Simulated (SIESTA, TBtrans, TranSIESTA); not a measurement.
# 7 atomic layers of AlAs(001), As-terminated, between Pd(100) leads (relaxed at zero bias, lead layers held): electron transport, part 2 of 3

A study of how the conductance of 7 atomic layers of AlAs(001), As-terminated, between Pd(100) leads (relaxed at zero bias, lead layers held) changes with the level of theory. The current runs along the third cell vector; the first and last atoms are layers of the leads.

SIESTA 5.4.2, TranSIESTA 5.4.2 and TBtrans 5.4.2; PBE, numerical atomic orbitals (DZP), PseudoDojo norm-conserving files converted to PSML; other levels are named step by step (the session's first sound run).

So far. Step 2 (Relaxing the channel): The path lists 5 of the run's 6 geometries; the energy of the last one is missing from the table. From the first geometry to the last the energy changes by -0.290 eV. Step 3 (Bulk run of the lead): SIESTA lists orbital radii in bohr. The longest on the lead's atoms, 7.50 bohr, is 3.97 Å, so two such orbitals overlap up to 7.94 Å; the nearest atoms of layers two apart are 10.05 Å apart.

In doubt: a PseudoDojo file used here is known to give poor structures and forces, which bears on pressures, cells, forces and phonons.

**4. The junction at zero bias**

This step: PBE, numerical atomic orbitals (DZP), PseudoDojo norm-conserving files converted to PSML; open system by non-equilibrium Green functions (TranSIESTA 5.4.2).

System of this step: 7 atomic layers of AlAs(001), As-terminated, between Pd(100) leads as built, then relaxed. The cell holds 33 atoms: 26 Pd, 4 As and 3 Al. Its edges and angles: a = 3.940 Å, b = 3.940 Å, c = 36.023 Å, α = 90.0°, β = 90.0°, γ = 90.0°. Regions: left electrode layer, 8 atoms (8 Pd); scattering region, 17 atoms (10 Pd, 4 As and 3 Al); right electrode layer, 8 atoms (8 Pd). The structure's axis is c.

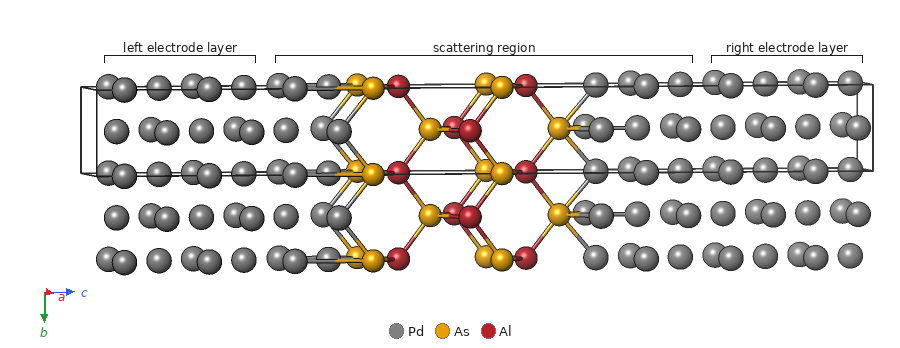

The cell of this step (palladium grey, arsenic orange, aluminium red). 1×2×1 cells are drawn. Some periodic images of atoms are drawn too.

The scattering region is made self-consistent with the leads attached; the density comes from a contour in the complex plane, and the charge is free to flow in or out.

DEV.fdf

```
SystemLabel DEV
NumberOfAtoms 33
NumberOfSpecies 3
%block ChemicalSpeciesLabel
  1 46 Pd
  2 33 As
  3 13 Al
%endblock ChemicalSpeciesLabel
LatticeConstant 1.0 Ang
%block LatticeVectors
  3.940000 0.000000 0.000000
  0.000000 3.940000 0.000000
  0.000000 0.000000 36.023043
%endblock LatticeVectors
AtomicCoordinatesFormat Ang
%block AtomicCoordinatesAndAtomicSpecies
  0.000000 0.000000 0.985000 1
  1.970000 1.970000 0.985000 1
  1.970000 0.000000 2.955000 1
  0.000000 1.970000 2.955000 1
  0.000000 0.000000 4.925000 1
  1.970000 1.970000 4.925000 1
  1.970000 0.000000 6.895000 1
  0.000000 1.970000 6.895000 1
  0.000000 0.000000 8.900222 1
  1.970000 1.970000 8.850832 1
  1.970000 -0.000000 10.825780 1
  -0.000000 1.970000 10.943877 1
  0.000000 0.000000 12.526812 2
  1.970000 -0.000000 14.065698 3
  1.970000 1.970000 15.543297 2
  0.000000 1.970000 17.026045 3
  0.000000 -0.000000 18.509163 2
  1.970000 -0.000000 19.986962 3
  1.970000 1.970000 21.526813 2
  1.970000 -0.000000 23.229038 1
  -0.000000 1.970000 23.110844 1
  0.000000 0.000000 25.203311 1
  1.970000 1.970000 25.154498 1
  1.970000 0.000000 27.148916 1
  -0.000000 1.970000 27.163213 1
  0.000000 0.000000 29.128043 1
  1.970000 1.970000 29.128043 1
  1.970000 0.000000 31.098043 1
  0.000000 1.970000 31.098043 1
  0.000000 0.000000 33.068043 1
  1.970000 1.970000 33.068043 1
  1.970000 0.000000 35.038043 1
  0.000000 1.970000 35.038043 1
%endblock AtomicCoordinatesAndAtomicSpecies
XC.Functional GGA
XC.Authors PBE
PAO.BasisSize DZP
PAO.EnergyShift 0.01 Ry
PAO.SplitNorm 0.15
Mesh.Cutoff 300 Ry
ElectronicTemperature 300 K
Spin non-polarized
MaxSCFIterations 200
SCF.MustConverge true
SCF.DM.Tolerance 0.002
SCF.H.Tolerance 0.03 eV
TS.SCF.DM.Tolerance 0.0001
TS.SCF.H.Tolerance 2.205e-04 Ry
SCF.Mixer.Method Pulay
SCF.Mixer.Weight 0.05
SCF.Mixer.History 10
WriteMullikenPop 1
%block kgrid.MonkhorstPack
  8 0 0 0.0
  0 8 0 0.0
  0 0 2 0.0
%endblock kgrid.MonkhorstPack
%block TS.Elecs
  Left
  Right
%endblock TS.Elecs
%block TS.Elec.Left
  HS ELEC.TSHS
  DM-init bulk
  chemical-potential Left
  semi-inf-direction -A3
  electrode-position 1
  bulk true
  Eta 0.0001 eV
  Out-of-core true
  tbt.Out-of-core false
%endblock TS.Elec.Left
%block TS.Elec.Right
  HS ELEC.TSHS
  DM-init bulk
  chemical-potential Right
  semi-inf-direction +A3
  electrode-position end -1
  bulk true
  Eta 0.0001 eV
  Out-of-core true
  tbt.Out-of-core false
%endblock TS.Elec.Right
%block TS.ChemPots
  Left
  Right
%endblock TS.ChemPots
%block TS.ChemPot.Left
  mu V/2
  contour.eq
    begin
      C-Left
      T-Left
    end
%endblock TS.ChemPot.Left
%block TS.Contour.C-Left
  part circle
  from -110.0 eV + V/2 to -10 kT + V/2
  points 40
  method g-legendre
%endblock TS.Contour.C-Left
%block TS.Contour.T-Left
  part tail
  from prev to inf
  points 10
  method g-fermi
%endblock TS.Contour.T-Left
%block TS.ChemPot.Right
  mu -V/2
  contour.eq
    begin
      C-Right
      T-Right
    end
%endblock TS.ChemPot.Right
%block TS.Contour.C-Right
  part circle
  from -110.0 eV - V/2 to -10 kT - V/2
  points 40
  method g-legendre
%endblock TS.Contour.C-Right
%block TS.Contour.T-Right
  part tail
  from prev to inf
  points 10
  method g-fermi
%endblock TS.Contour.T-Right
TS.Elecs.Neglect.Principal true
TS.Contours.Eq.Pole 2.5 eV
%block TS.Contours.nEq
  neq
%endblock TS.Contours.nEq
%block TS.Contour.nEq.neq
  part line
  from -|V|/2 - 5 kT to |V|/2 + 5 kT
  delta 0.02 eV
  method mid-rule
%endblock TS.Contour.nEq.neq
Diag.ParallelOverK true
SaveElectrostaticPotential true
DM.UseSaveDM true
SolutionMethod transiesta
TS.Voltage 0 eV
TS.SCF.dQ.Converge false
TS.Contours.nEq.Eta 0.005 eV
```

Launch:

```console
> OMP_NUM_THREADS=1 mpirun -n 4 siesta DEV.fdf > dzp.scf0.out
```

The log of the run:

```text
[set-up: chosen lines alone; mixer, timer, moment and ruler lines and repeats of a warning are left out throughout]
                           *  WELCOME TO SIESTA  *
reinit: Reading from file DEV.fdf
reinit: System Label: DEV
Semicore shell(s) with  8 electrons included in the valence for Pd
Semicore shell(s) with 10 electrons included in the valence for As
# WARNING: This information might be incomplete!
siesta: System type = bulk
initatomlists: Number of atoms, orbitals, and projectors:     33   605   594
redata: Spin configuration                          = none
redata: Mesh Cutoff                                 =   300.0000 Ry
redata: Max. number of SCF Iter                     =      200
Total number of electrons:   537.000000
siesta: k-grid: Number of k-points = 77
Electrode: Left has very few k-points in the semi-infinite direction, at least 20 is recommended.
ts: Voltage                                         =    0.0000 Volts
ts: Electronic temperature                          =  300.000000 K
ts: Solution method                                 =    BTD
ts:           >> Electrodes <<
ts: >> Left
ts:   Semi-infinite direction for electrode         = negative wrt. E3
ts:   Chemical shift                                =    0.000000 eV
ts:   Electronic temperature                        =  300.000000 K
ts:   Bulk H, S in electrode region                 =    T
ts: >> Right
ts:   Semi-infinite direction for electrode         = positive wrt. E3
ts:   Chemical shift                                =    0.000000 eV
ts:   Electronic temperature                        =  300.000000 K
ts:   Bulk H, S in electrode region                 =    T
ts:            >> Residual contour <<
ts:    Number of poles                              =   16
ts:          >> Equilibrium contour <<
 Left principal cell is perfect!
 Right principal cell is perfect!
Attempting to read DM, EDM from TSDE file... Failed...
Attempting to read DM from file... Failed...
transiesta: Initialization run using siesta
InitMesh: MESH = 48 x 48 x 384 = 884736
InitMesh: Mesh cutoff (required, used) =   300.000   314.054 Ry
[...]
iscf     Eharris(eV)        E_KS(eV)     FreeEng(eV)     dDmax    Ef(eV) dHmax(eV)
   scf:    1  -107204.414193  -107478.649251  -107478.768457  1.298788 -4.784202106.903953
   scf:    2   -85577.917411  -100662.452898  -100662.520079  0.746384 -5.923677**********
   scf:    3  -106979.612900  -107452.914544  -107453.029401  0.715242 -4.605371 69.012274
   scf:    4  -107551.781465  -107548.192602  -107548.314184  0.120529 -4.923408 42.806786
   scf:    5  -107561.664811  -107560.224439  -107560.346380  0.038457 -5.024931 10.272569
   scf:    6  -107560.372348  -107560.324372  -107560.446360  0.002099 -5.027894 10.381954
   scf:    7  -107559.980069  -107560.239191  -107560.361451  0.006543 -5.043185 14.088939
   scf:    8  -107555.042173  -107559.117069  -107559.243253  0.062006 -5.312096 24.433006
   scf:    9  -107563.922228  -107563.386987  -107563.514587  0.046992 -5.553709  3.703788
   scf:   10  -107563.750177  -107563.716976  -107563.845232  0.015658 -5.626333  0.976528
   scf:   11  -107563.489396  -107563.647676  -107563.776136  0.005040 -5.636911  4.100796
   scf:   12  -107563.766904  -107563.748287  -107563.876618  0.008840 -5.664915  2.985756
   scf:   13  -107563.814075  -107563.801292  -107563.929765  0.004879 -5.679670  0.796854
   scf:   14  -107563.807958  -107563.806112  -107563.934974  0.002970 -5.689162  0.328832
   scf:   15  -107563.811845  -107563.809511  -107563.938890  0.002485 -5.686615  0.272997
   scf:   16  -107563.811105  -107563.810491  -107563.940261  0.001450 -5.685243  0.354950
   scf:   17  -107563.811265  -107563.811070  -107563.941635  0.002325 -5.688580  0.158283
   scf:   18  -107563.810017  -107563.810678  -107563.941819  0.001800 -5.692662  0.113057
   scf:   19  -107563.810676  -107563.810768  -107563.942030  0.000477 -5.690991  0.048205
   scf:   20  -107563.810734  -107563.810766  -107563.942073  0.000275 -5.690174  0.029215
SCF Convergence by DM+H criterion
max |DM_out - DM_in|         :     0.0002754622
max |H_out - H_in|      (eV) :     0.0292153803
SCF cycle converged after 20 iterations
[...]
*  WELCOME TO TRANSIESTA  *
[...]
transiesta: Initializing bulk DM in electrodes.
[...]
transiesta: Charge distribution, target =    537.00000
Total charge                  [Q]  :    536.99078
Device                        [D]  :    247.84297
Left                          [E1] :   142.80365
Left                 / device [C1] :     1.15285
Right                         [E2] :   142.80365
Right                / device [C2] :     1.19131
Other                         [O]  :      1.19635
Excess charge                [dQ]  : -9.21791E-03
ts-q:         D        E1        C1        E2        C2         dQ
ts-q:  1084.127   142.804 -1666.985   142.804    -5.300 -0.838E+03
[...]
iscf     Eharris(eV)        E_KS(eV)     FreeEng(eV)     dDmax    Ef(eV) dHmax(eV)
ts-scf:    1 31650413.335976 10279576.577549 10279576.577549********** -5.690174**********
ts-q:    24.300   142.804    -0.093   142.804    -2.063 -0.228E+03
[... further lines left out ...]
ts-q:     0.050   142.804    -0.079   142.804    -0.055 -0.250E+03
ts-scf:   12    43718.598845    43720.724717    43720.724717  0.048285 -5.690174119.146815
ts-q:     0.050   142.804    -0.078   142.804    -0.055 -0.250E+03
ts-scf:   13    43720.413258    43721.706145    43721.706145  0.028545 -5.690174  3.411047
ts-q:     0.050   142.804    -0.078   142.804    -0.055 -0.250E+03
ts-scf:   14    43721.676667    43721.792159    43721.792159  0.002528 -5.690174  7.207627
ts-q:     0.050   142.804    -0.078   142.804    -0.055 -0.250E+03
ts-scf:   15    43721.809636    43721.736234    43721.736234  0.001630 -5.690174  0.229425
ts-q:     0.050   142.804    -0.078   142.804    -0.055 -0.250E+03
ts-scf:   16    43721.734908    43721.736708    43721.736708  0.000018 -5.690174  0.218722
ts-q:     0.050   142.804    -0.078   142.804    -0.055 -0.250E+03
ts-scf:   17    43721.735472    43721.737168    43721.737168  0.000018 -5.690174  0.207766
ts-q:     0.050   142.804    -0.078   142.804    -0.055 -0.250E+03
ts-scf:   18    43721.735994    43721.737605    43721.737605  0.000017 -5.690174  0.197361
ts-q:     0.050   142.804    -0.078   142.804    -0.055 -0.250E+03
ts-scf:   19    43721.736490    43721.738021    43721.738021  0.000016 -5.690174  0.187463
ts-q:     0.050   142.804    -0.078   142.804    -0.055 -0.250E+03
ts-scf:   20    43721.736983    43721.738412    43721.738412  0.000015 -5.690174  0.178036
ts-q:     0.050   142.804    -0.078   142.804    -0.055 -0.250E+03
ts-scf:   21    43721.732189    43721.740989    43721.740989  0.000103 -5.690174  0.112201
ts-q:     0.050   142.804    -0.078   142.804    -0.055 -0.250E+03
ts-scf:   22    43721.727098    43721.745891    43721.745891  0.000181 -5.690174  0.000183
ts-q:     0.050   142.804    -0.078   142.804    -0.055 -0.250E+03
ts-scf:   23    43721.745892    43721.745891    43721.745891  0.000000 -5.690174  0.000174
SCF Convergence by DM+H criterion
max |DM_out - DM_in|         :     0.0000000207
max |H_out - H_in|      (eV) :     0.0001740966
     Q(TS) - Q(dev)          :  -250.2796589329
SCF cycle converged after 23 iterations
[...]
siesta: E_KS(eV) =            64008.2420
[...]
Max 9522.851680    constrained
[...]
Max 9522.851680    constrained
[...]
transiesta: Charge distribution, target =    537.00000
Total charge                  [Q]  :    286.72034
Device                        [D]  :      0.04963
Left                          [E1] :   142.80365
Left                 / device [C1] :    -0.07764
Right                         [E2] :   142.80365
Right                / device [C2] :    -0.05530
Other                         [O]  :      1.19635
Excess charge                [dQ]  : -2.50280E+02
[...]
siesta: Final energy (eV):
siesta:  Band Struct. = -246556.151049
siesta:       Kinetic =   19740.727886
siesta:       Hartree = -868643.006900
siesta:         Edftu =       0.000000
siesta:       Eso     =       0.000000
siesta:    Ext. field =       0.000000
siesta:         Exch. =  -11604.965434
siesta:         Corr. =    -632.116983
siesta:     Bulk bias =       0.000000
siesta:   Exch.-corr. =  -12237.082418
siesta:  Ion-electron =  854155.253026
siesta:       Ion-ion =   70992.350431
siesta:       Ekinion =       0.000000
siesta: D3 dispersion =       0.000000
siesta:         Total =   64008.242025
ts:         E-dN  =       0.000000
ts:     Band Stru =     153.312731
ts:       Kinetic =       1.075747
ts:      Ion-elec =  853608.409031
ts:         Total =   43721.745891
siesta:         Fermi =      -5.690174
[...]
WARNING: BASIS_ENTHALPY and BASIS_HARRIS_ENTHALPY files are deprecated. They will be removed in future releases.
[...]
Job completed
Job completed
```

The job ended after 16 min (4 MPI ranks of Arm Neoverse V1, shared host; peak memory 1.6 GiB).

The run finished; it serves as a test, and its numbers are not taken as the result.

The cycle met its tolerances with 250 electrons missing, so this case is not a sound solution and its transmission is not used. The charge balance is the check that shows it.

**5. The junction at zero bias, case periodic cell**

This step: PBE, numerical atomic orbitals (DZP), PseudoDojo norm-conserving files converted to PSML; periodic run of the junction (SIESTA 5.4.2).

Changed here: periodic cell. A periodic run needs no contour and no self-energies in its cycle; at zero bias it agrees with the open one where the leads screen well.

Edit DEV.fdf of step 4 so:

```diff
@@ -60,6 +60,4 @@
 SCF.MustConverge true
-SCF.DM.Tolerance 0.002
-SCF.H.Tolerance 0.03 eV
-TS.SCF.DM.Tolerance 0.0001
-TS.SCF.H.Tolerance 2.205e-04 Ry
+SCF.DM.Tolerance 0.0001
+SCF.H.Tolerance 0.001 eV
 SCF.Mixer.Method Pulay
@@ -157,5 +155,3 @@
 DM.UseSaveDM true
-SolutionMethod transiesta
-TS.Voltage 0 eV
-TS.SCF.dQ.Converge false
-TS.Contours.nEq.Eta 0.005 eV
+SolutionMethod diagon
+TS.HS.Save true
```

Launch:

```console
> OMP_NUM_THREADS=1 mpirun -n 4 siesta DEV.fdf > periodic.scf0.out
```

The log of the run:

```text
[...]
initatomlists: Number of atoms, orbitals, and projectors:     33   605   594
siesta: k-grid: Number of k-points = 77
Attempting to read DM from file... Failed...
InitMesh: MESH = 48 x 48 x 384 = 884736
[...]
iscf     Eharris(eV)        E_KS(eV)     FreeEng(eV)     dDmax    Ef(eV) dHmax(eV)
[...]
scf:   31  -107563.810723  -107563.810726  -107563.942217  0.000025 -5.045220  0.004481
   scf:   32  -107563.810740  -107563.810733  -107563.942218  0.000058 -5.045182  0.001254
   scf:   33  -107563.810736  -107563.810735  -107563.942219  0.000019 -5.045161  0.001195
   scf:   34  -107563.810731  -107563.810733  -107563.942219  0.000025 -5.045154  0.000369
[...]
SCF Convergence by DM+H criterion
max |DM_out - DM_in|         :     0.0000252788
max |H_out - H_in|      (eV) :     0.0003692425
SCF cycle converged after 34 iterations
siesta:         Total = -107563.810733
siesta:         Fermi =      -5.045154
Job completed
```

It took 11 min on 4 MPI ranks; peak memory 1.6 GiB.

Counted from each run's Fermi level, the end layer's on-site energies lie 0.013 eV from those of the bulk electrode, a small step on average.

**6. Transmission at zero bias**

This step: PBE, numerical atomic orbitals (DZP), PseudoDojo norm-conserving files converted to PSML; Hamiltonian of the periodic cell between leads' self-energies (TBtrans 5.4.2).

T(E) comes from the Green function of the saved Hamiltonian with both leads attached, energy by energy.

TBT.fdf

```
TS.Voltage 0 eV
TBT.HS DEV.TSHS
%block TBT.k
  14 0 0 0.0
  0 14 0 0.0
  0 0 1 0.0
%endblock TBT.k
%block TBT.Contour.line
  from -0.62 eV to 0.62 eV
  delta 0.04 eV
  method mid-rule
%endblock TBT.Contour.line
TBT.T.Bulk true
TBT.DOS.Gf true
TBT.T.Eig 0
TBT.Elecs.Eta 0.0001 eV
%include DEV.fdf
```

Launch:

```console
> OMP_NUM_THREADS=1 mpirun -n 4 tbtrans TBT.fdf > periodic.tbt0.out
```

The log of the run:

```text
[set-up: chosen lines alone; mixer, timer, moment and ruler lines and repeats of a warning are left out throughout]
                           *  WELCOME TO TBtrans  *
reinit: Reading from file TBT.fdf
reinit: System Label: DEV
tbt: Number of transport k-points = 100
tbt: Electronic temperature (reference)             =  300.0000 K
tbt: No applied bias
tbt:           >> Electrodes <<
tbt: >> Left
tbt:   Chemical shift                               =    0.000000 eV
tbt:   Electronic temperature                       =  300.000000 K
tbt:   Electrode self-energy imaginary Eta          =  0.1000E-03 eV
tbt: >> Right
tbt:   Chemical shift                               =    0.000000 eV
tbt:   Electronic temperature                       =  300.000000 K
tbt:   Electrode self-energy imaginary Eta          =  0.1000E-03 eV
ts:              >> TBtrans contour <<
 Left principal cell is perfect!
 Right principal cell is perfect!
Region (17): [A]-device
  [ 9 -- 25 ]
  [ 1 -- 8 ]
  [ 9 -- 14 ]
  [ 26 -- 33 ]
  [ 19 -- 25 ]
Region (3): [TRI] device region
tbt: [memory] sum of electrode and sparse: 14.718 MB
tbt: Estimated file size of DEV.TBT.nc: 7.200 MB
[...]
Currents (ensure entire Fermi function window):
Left -> Right, V [V] / I [A]:  0.00000     V /  0.00000     A
Left -> Right, V [V] / P [W]:  0.00000     V /  0.00000     W
```

Run time: 5 min. Hardware: 4 MPI ranks; peak memory 0.24 GiB.

Numbers from this step:

```yaml
transmission_at_the_fermi_level: 0.1253
open_channels_of_the_lead: 3.163
conductance: 0.1216 G₀
conductance_per_area: 6.07e13 S/m²
```

One spin. The transmission by energy, zero at the Fermi level:

```csv
energy (eV),transmission
-0.600,0.0836
-0.520,0.0884
-0.400,0.0950
-0.320,0.129
-0.240,0.120
-0.200,0.161
-0.120,0.128
-0.080,0.151
-0.040,0.120
0.000,0.125
0.040,0.110
0.120,0.113
0.240,0.0764
0.320,0.0578
0.400,0.0578
0.520,0.103
0.600,0.0712
```

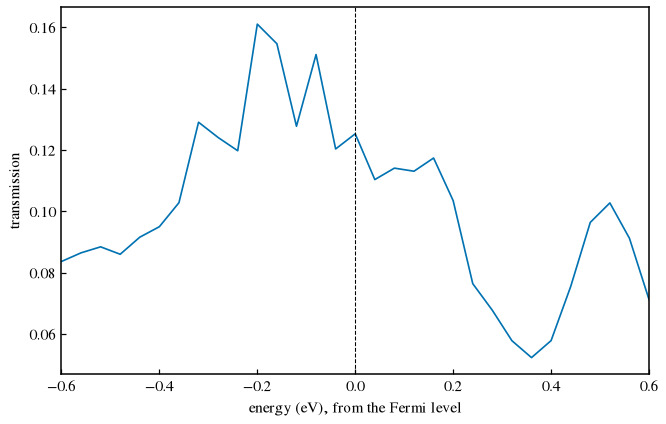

Transmission, plotted against energy.

At the mean Fermi level; k in fractions of b1, b2. Transmission by k, the first 40 of 100 rows:

```csv
k1,k2,weight,t
-0.4286,0,0.0102,0.1281
-0.3571,0,0.0102,0.09547
-0.2857,0,0.0102,0.05432
-0.2143,0,0.0102,0.1611
-0.1429,0,0.0102,0.2053
-0.07143,0,0.0102,0.4365
0,0,0.005102,0.2981
0.5,0,0.005102,0.1382
-0.4286,0.07143,0.0102,0.1827
-0.3571,0.07143,0.0102,0.145
-0.2857,0.07143,0.0102,0.08731
-0.2143,0.07143,0.0102,0.3098
-0.1429,0.07143,0.0102,0.2042
-0.07143,0.07143,0.0102,0.681
0,0.07143,0.0102,0.4037
0.07143,0.07143,0.0102,0.681
0.1429,0.07143,0.0102,0.2042
0.2143,0.07143,0.0102,0.3098
0.2857,0.07143,0.0102,0.08731
0.3571,0.07143,0.0102,0.145
0.4286,0.07143,0.0102,0.1827
0.5,0.07143,0.0102,0.206
-0.4286,0.1429,0.0102,0.01324
-0.3571,0.1429,0.0102,0.07459
-0.2857,0.1429,0.0102,0.05388
-0.2143,0.1429,0.0102,0.08733
-0.1429,0.1429,0.0102,0.7788
-0.07143,0.1429,0.0102,0.5477
0,0.1429,0.0102,0.1941
0.07143,0.1429,0.0102,0.5477
0.1429,0.1429,0.0102,0.7788
0.2143,0.1429,0.0102,0.08733
0.2857,0.1429,0.0102,0.05388
0.3571,0.1429,0.0102,0.07459
0.4286,0.1429,0.0102,0.01324
0.5,0.1429,0.0102,0.07221
-0.4286,0.2143,0.0102,1.16e-5
-0.3571,0.2143,0.0102,4.33e-5
-0.2857,0.2143,0.0102,0.01481
-0.2143,0.2143,0.0102,0.03089
```

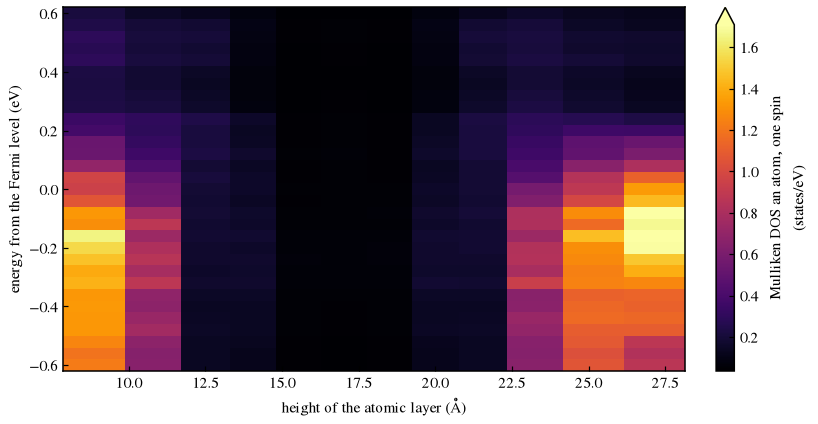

Mulliken DOS an atom, one spin over height of the atomic layer and energy from the Fermi level.

One spin. Table of open channels of the lead by energy, zero at the Fermi level:

```csv
energy (eV),open channels of the lead
-0.600,4.65
-0.520,4.45
-0.400,4.77
-0.320,4.73
-0.240,4.61
-0.120,4.61
-0.040,3.65
0.000,3.16
0.040,2.69
0.120,1.98
0.240,1.47
0.320,1.19
0.400,1.23
0.520,1.31
0.600,1.29
```

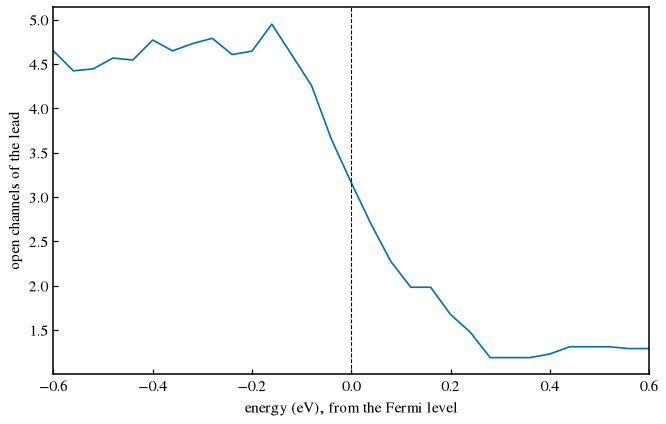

Open channels of the lead against energy.

One spin; device region. The density of states, device by energy, zero at the Fermi level; read off at these points:

```csv
energy (eV),"density of states, device (states/eV)"
-0.600,9.57
-0.520,9.74
-0.400,10.5
-0.320,12.4
-0.240,12.7
-0.160,14.1
-0.120,12.4
-0.040,10.1
0.000,9.46
0.040,8.59
0.120,5.64
0.240,3.79
0.320,2.41
0.400,2.33
0.520,2.85
0.600,2.05
```

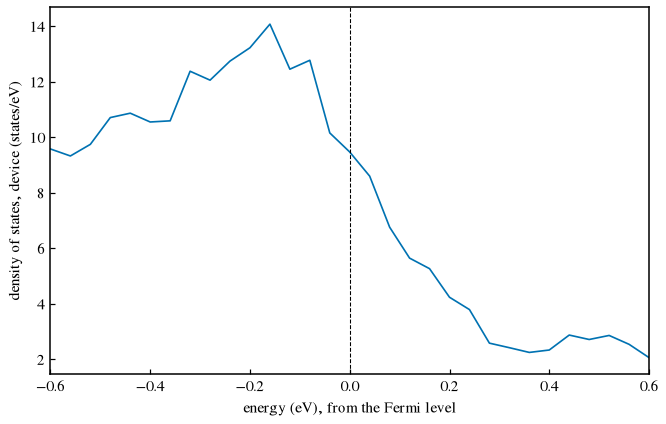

Density of states, device, plotted against energy.

The conductance is 0.122 G0. By hand: With G0 = 2e²/h = 77.48 µS, G = 0.122 × 77.48 µS = 9.42 µS, a resistance of 106 kΩ a cell. Per area that is a resistance of 0.0165 Ω µm².

(Part 2 of 3 ends here.)

[Logs are printed without paths, hosts, clocks, repeated set-up lines and the standing remarks that a program may print on its own settings, such as how far it seeks lower states.]

[Hosts, paths, dates, database ids (printed as entryN), source tags and the programs' standing remarks are cut or masked in the printed files.]

[The hand estimate by Mott's formula is printed only where it lies within 25 % of the full integral.]
